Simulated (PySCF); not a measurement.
Property calculation of GaH$_{2}$Br

The run: property calculation of GaH$_{2}$Br, SMILES [GaH2][Br]. Method and program: HF/def2-TZVP, RHF (PySCF 2.14.0).

The run did not end well. The geometry comes from this level: PBE0-D4/def2-TZVP.

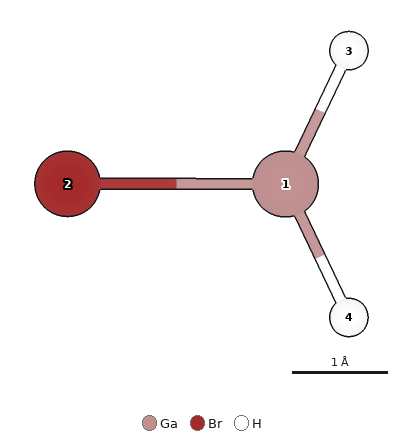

*The structure (ball-and-stick view, seen on its broad side; atoms are numbered from 1 in the order of the input). Sticks mark near contacts.*

**Input file (calc.py)**
```python
# [GaH2][Br]
import numpy
from pyscf import gto, scf, lo

system = gto.M(
    atom=[
    ('Ga', (-0.204200, 0.020100, -0.098100)),
    ('Br', (1.883000, -0.317000, 0.792600)),
    ('H', (-1.324000, -0.909600, 0.453800)),
    ('H', (-0.299300, 1.146100, -1.168600)),
],
    spin=0,
    max_memory=40,
    verbose=3,
    basis='def2-tzvp',
)

hf = system.RHF()
hf.max_cycle = 60
hf.conv_tol = 1e-08
hf.direct_scf_tol = 1e-05
hf.kernel()

e_final = hf.e_tot
print('Final energy', e_final)
dip = hf.dip_moment()
pop, q = hf.mulliken_pop()
quad = hf.quad_moment()
occ = hf.mo_coeff[:, hf.mo_occ > 0]
iaos = lo.vec_lowdin(lo.iao.iao(system, occ), hf.get_ovlp())
c = iaos.T @ hf.get_ovlp() @ occ
pop_iao, q_iao = scf.hf.mulliken_pop(lo.iao.reference_mol(system), (c * hf.mo_occ[hf.mo_occ > 0]) @ c.T, numpy.eye(c.shape[0]), verbose=0)
print('IAO charges', numpy.round(q_iao, 4))
```

Hardware: 1 thread of Arm Neoverse V1, 24 GiB of memory available, shared host.

Run as:
```bash
OMP_NUM_THREADS=1 python calc.py
```

**Log**
```
SCF not converged.
SCF energy = -4496.87958756872
Final energy -4496.879587568718
Dipole moment(X, Y, Z, Debye): -1.91437,  0.30895, -0.81664
 ** Mulliken pop  **
pop of  0 Ga 1s           1.99968
pop of  0 Ga 2s           2.00109
pop of  0 Ga 3s           1.16804
pop of  0 Ga 4s           0.80007
pop of  0 Ga 5s           0.75034
pop of  0 Ga 6s           0.31565
pop of  0 Ga 2px          1.99400
pop of  0 Ga 2py          1.99403
pop of  0 Ga 2pz          1.99399
pop of  0 Ga 3px          1.48700
pop of  0 Ga 3py          1.48420
pop of  0 Ga 3pz          1.48124
pop of  0 Ga 4px          0.51306
pop of  0 Ga 4py          0.51608
pop of  0 Ga 4pz          0.51808
pop of  0 Ga 5px          0.36667
pop of  0 Ga 5py          0.31942
pop of  0 Ga 5pz          0.25778
pop of  0 Ga 6px          0.08924
pop of  0 Ga 6py          0.10575
pop of  0 Ga 6pz          0.08448
pop of  0 Ga 3dxy         1.77751
pop of  0 Ga 3dyz         1.77240
pop of  0 Ga 3dz^2        1.77689
pop of  0 Ga 3dxz         1.77813
pop of  0 Ga 3dx2-y2      1.77798
pop of  0 Ga 4dxy         0.22574
pop of  0 Ga 4dyz         0.23016
pop of  0 Ga 4dz^2        0.22572
pop of  0 Ga 4dxz         0.22519
pop of  0 Ga 4dx2-y2      0.22491
pop of  0 Ga 5dxy         0.01298
pop of  0 Ga 5dyz         0.00372
pop of  0 Ga 5dz^2        0.00084
pop of  0 Ga 5dxz         0.01019
pop of  0 Ga 5dx2-y2      0.01127
pop of  0 Ga 6dxy         0.03327
pop of  0 Ga 6dyz         0.01987
pop of  0 Ga 6dz^2        0.01632
pop of  0 Ga 6dxz         0.02350
pop of  0 Ga 6dx2-y2      0.01984
pop of  0 Ga 4f-3         0.00545
pop of  0 Ga 4f-2         0.00457
pop of  0 Ga 4f-1         0.00198
pop of  0 Ga 4f+0         0.00253
pop of  0 Ga 4f+1         0.00426
pop of  0 Ga 4f+2         0.00567
pop of  0 Ga 4f+3         0.00391
pop of  1 Br 1s           1.99959
pop of  1 Br 2s           2.00398
pop of  1 Br 3s           1.15866
pop of  1 Br 4s           0.77783
pop of  1 Br 5s           0.98601
pop of  1 Br 6s           0.98408
pop of  1 Br 2px          1.99887
pop of  1 Br 2py          1.99895
pop of  1 Br 2pz          1.99894
pop of  1 Br 3px          1.97921
pop of  1 Br 3py          1.98108
pop of  1 Br 3pz          1.98067
pop of  1 Br 4px          0.39012
pop of  1 Br 4py          0.43829
pop of  1 Br 4pz          0.42766
pop of  1 Br 5px          0.88756
pop of  1 Br 5py          0.99036
pop of  1 Br 5pz          0.96928
pop of  1 Br 6px          0.40025
pop of  1 Br 6py          0.50652
pop of  1 Br 6pz          0.48962
pop of  1 Br 3dxy         1.79675
pop of  1 Br 3dyz         1.79721
pop of  1 Br 3dz^2        1.79700
pop of  1 Br 3dxz         1.79667
pop of  1 Br 3dx2-y2      1.79680
pop of  1 Br 4dxy         0.20395
pop of  1 Br 4dyz         0.20319
pop of  1 Br 4dz^2        0.20355
pop of  1 Br 4dxz         0.20430
pop of  1 Br 4dx2-y2      0.20418
pop of  1 Br 5dxy        -0.00243
pop of  1 Br 5dyz        -0.00280
pop of  1 Br 5dz^2       -0.00248
pop of  1 Br 5dxz        -0.00157
pop of  1 Br 5dx2-y2     -0.00131
pop of  1 Br 6dxy         0.00705
pop of  1 Br 6dyz         0.00334
pop of  1 Br 6dz^2        0.00524
pop of  1 Br 6dxz         0.00920
pop of  1 Br 6dx2-y2      0.00920
pop of  1 Br 4f-3         0.00037
pop of  1 Br 4f-2         0.00019
pop of  1 Br 4f-1         0.00001
pop of  1 Br 4f+0         0.00020
pop of  1 Br 4f+1         0.00037
pop of  1 Br 4f+2         0.00047
pop of  1 Br 4f+3         0.00043
pop of  2 H 1s            0.22233
pop of  2 H 2s            0.54799
pop of  2 H 3s            0.31426
pop of  2 H 2px           0.00284
pop of  2 H 2py           0.00205
pop of  2 H 2pz           0.00099
pop of  3 H 1s            0.22202
pop of  3 H 2s            0.55286
pop of  3 H 3s            0.31725
pop of  3 H 2px           0.00057
pop of  3 H 2py           0.00288
pop of  3 H 2pz           0.00262
 ** Mulliken atomic charges  **
charge of    0Ga =      0.56527
charge of    1Br =     -0.37661
charge of    2H =     -0.09046
charge of    3H =     -0.09819
Traceless quadrupole moment (Debye*A):

IAO charges [ 0.6918 -0.3237 -0.1839 -0.1842]
```

**What the run reported**

| quantity | value |
| --- | --- |
| outcome | not converged |
| total energy | −4496.879588 hartree |
| basis functions | 108 |
| HOMO | −10.98 eV |
| LUMO | 0.86 eV |
| dipole moment | 2.10 D |
| wall time | 17 s |
| peak memory | 0.12 GiB |

**What went wrong**

The run did not converge. Its last values are not results.
